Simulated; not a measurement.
# C₃H₇AlS: phonon calculation

C₃H₇AlS, SMILES C=CS[CH2][AlH2], computed with RKS PBE0-D4/6-31G.

It belongs to a series of runs on one base structure; here: vibrations at the highest image of the band. Figures and captions count atoms from 1; the log counts them from 0 in places.

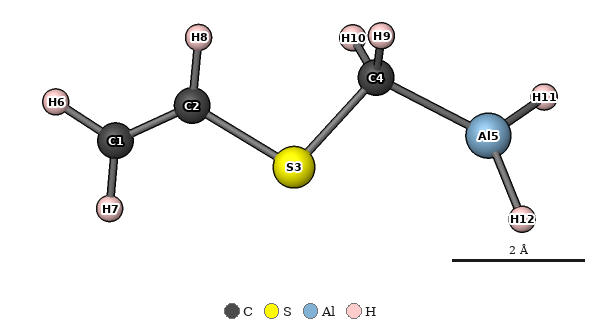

Figure 1. The structure (ball-and-stick view, seen on its broad side; atoms are numbered from 1 in the order of the input). Sticks mark near contacts. Bond lengths as drawn: Al–C 1.99 Å, Al–H 1.61 Å, C–C 1.33 Å, C–H 1.09 to 1.10 Å and C–S 1.82 to 1.88 Å.

### Key numbers

| quantity | value |
| --- | --- |
| outcome | converged |
| total energy | −20642.4882 eV |
| mean-field energy | −20642.2648 eV |
| largest force (length of the vector) | 0.052 eV/Å |
| hardware | 1 thread of an Arm (aarch64) CPU, shared host |
| wall time | 13 min (CPU time 3.7 min; the host was busy) |
| peak memory | 0.16 GiB |

### The input
```yaml
crystal:
  periodic: [false, false, false]
  atoms:
    - { symbol: C, position_ang: [-1.49079, -0.515199, 2.409474] }
    - { symbol: C, position_ang: [-1.052467, 0.167906, 1.351706] }
    - { symbol: S, position_ang: [0.635745, 0.030342, 0.694919] }
    - { symbol: C, position_ang: [0.338516, 0.457483, -1.113934] }
    - { symbol: Al, position_ang: [1.937179, -0.152439, -2.124133] }
    - { symbol: H, position_ang: [-2.489808, -0.350668, 2.800527] }
    - { symbol: H, position_ang: [-0.873506, -1.246087, 2.921753] }
    - { symbol: H, position_ang: [-1.667648, 0.896601, 0.830207] }
    - { symbol: H, position_ang: [0.157303, 1.534496, -1.203589] }
    - { symbol: H, position_ang: [-0.547874, -0.082673, -1.4625] }
    - { symbol: H, position_ang: [1.720344, -0.910072, -3.526998] }
    - { symbol: H, position_ang: [3.409905, 0.115111, -1.54363] }
basis:
  gaussian: { orbitals: "6-31G" }
hamiltonian:
  xc: pbe0
  dispersion: d4
phonons: {}
```

Launch command:
```bash
dft run input.yaml --threads 1 --pin off --max-ram 2048MiB --backend cpu --events-out ev --progress --plain --runs-dir out
```

### Output
```
Engine: dft, aarch64-unknown-linux-gnu
Functional definition: PBE0
  parameter a = 0.25
  parameter kappa = 0.804
  parameter beta = 0.06672455060314922
  exchange = (1 - a)*pbe_x(kappa = kappa, mu = beta*pi^2/3) + a*exact_x
  correlation = pbe_c(beta = beta)
947 factors; integrals over basis functions are off by at most 2.0e-4 eV
mean field evaluation 1: about -20637.2728 eV, gradient 4.4e1 eV
mean field evaluation 2: about -20635.6310 eV, gradient 4.9e1 eV
mean field evaluation 4: about -20642.2632 eV, gradient 2.2e0 eV
mean field evaluation 8: about -20642.2648 eV, gradient 5.3e-2 eV
mean field -20642.26477576 eV, -758.5892386794 hartree, gradient 4.1e-5 eV, S^2 0.000000; 0 other end points of the search recorded, 0 dependent functions left out
the calculation of the forces begins
reference -20642.26480777 eV, -758.5892398560 hartree; 27, 27 occupied and 40, 40 virtual orbitals, 947 factors
these checks for a lower state are left out or cut short: stability, starts, cluster_reference, orbital_swaps, neighbouring_geometries, increment
947 factors; integrals over basis functions are off by at most 2.0e-4 eV
mean field evaluation 16: about -20642.2646 eV, gradient 1.3e-1 eV
mean field -20642.26461940 eV, -758.5892329335 hartree, gradient 1.6e-6 eV, S^2 0.000000; 0 other end points of the search recorded, 0 dependent functions left out
[... from here on the field's lines of each further geometry are left out, up to the last ...]
the calculation of the forces begins
reference -20642.26480313 eV, -758.5892396855 hartree; 27, 27 occupied and 40, 40 virtual orbitals, 947 factors
these checks for a lower state are left out or cut short: stability, starts, cluster_reference, orbital_swaps, neighbouring_geometries, increment
947 factors; integrals over basis functions are off by at most 2.0e-4 eV
mean field -20642.26476376 eV, -758.5892382385 hartree, gradient 2.4e-6 eV, S^2 0.000000; 0 other end points of the search recorded, 0 dependent functions left out
the calculation of the forces begins
reference -20642.26479577 eV, -758.5892394150 hartree; 27, 27 occupied and 40, 40 virtual orbitals, 947 factors
WARN: phonons: modes at or below zero, which the zero-point energy, F, S and C_V leave out: 1, the lowest at -58.23 cm⁻¹. A minimum has none, and a first-order saddle one
Total energy: -20642.48820694 eV, -758.5974496240 hartree
Atom 0 at    -1.490790    -0.515199     2.409474 Å, force     0.019082    -0.010497    -0.004327 eV/Å
Atom 1 at    -1.052467     0.167906     1.351706 Å, force    -0.046151     0.010667     0.020635 eV/Å
Atom 2 at     0.635745     0.030342     0.694919 Å, force     0.023811    -0.000133    -0.008257 eV/Å
Atom 3 at     0.338516     0.457483    -1.113934 Å, force     0.004593    -0.020034     0.000704 eV/Å
Atom 4 at     1.937179    -0.152439    -2.124133 Å, force    -0.010140     0.002742     0.004525 eV/Å
Atom 5 at    -2.489808    -0.350668     2.800527 Å, force    -0.002117     0.008233    -0.006726 eV/Å
Atom 6 at    -0.873506    -1.246087     2.921753 Å, force    -0.000109    -0.007348     0.003927 eV/Å
Atom 7 at    -1.667648     0.896601     0.830207 Å, force     0.005333     0.003372    -0.002236 eV/Å
Atom 8 at     0.157303     1.534496    -1.203589 Å, force    -0.001117     0.010133    -0.002207 eV/Å
Atom 9 at    -0.547874    -0.082673    -1.462500 Å, force     0.001662     0.003916    -0.000620 eV/Å
Atom 10 at     1.720344    -0.910072    -3.526998 Å, force     0.001678    -0.006184    -0.009072 eV/Å
Atom 11 at     3.409905     0.115111    -1.543630 Å, force     0.003475     0.005132     0.003654 eV/Å
Dipole moment:    -0.317438     0.125427    -0.224112 e Å
Vibrations: -58.23 47.70 67.56 118.52 210.29 380.34 424.05 540.10 611.28 644.86 697.27 716.04 742.29 760.53 967.48 1010.70 1069.51 1091.09 1164.50 1322.86 1458.32 1473.55 1696.67 1879.07 1902.81 3092.17 3169.00 3193.82 3224.08 3291.36 cm⁻¹, zero-point energy 2.291712 eV
```

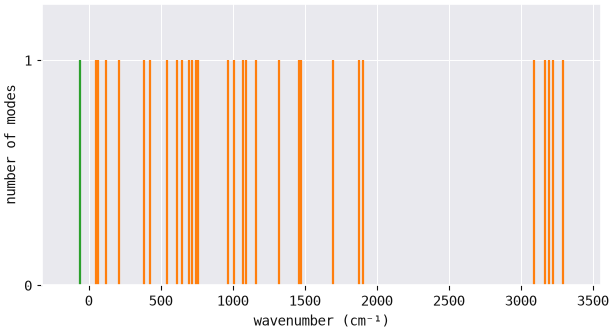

Figure 2. Harmonic vibrational wavenumbers from the force constants; neighbouring modes closer than 15 cm⁻¹ are counted in one stick, and imaginary ones are drawn at negative wavenumbers. 30 modes from 58i to 3291 cm⁻¹, 1 imaginary beyond 8i (58i cm⁻¹): not a clean minimum; so soft a mode can be a shallow saddle, an incomplete relaxation or noise of the force constants.
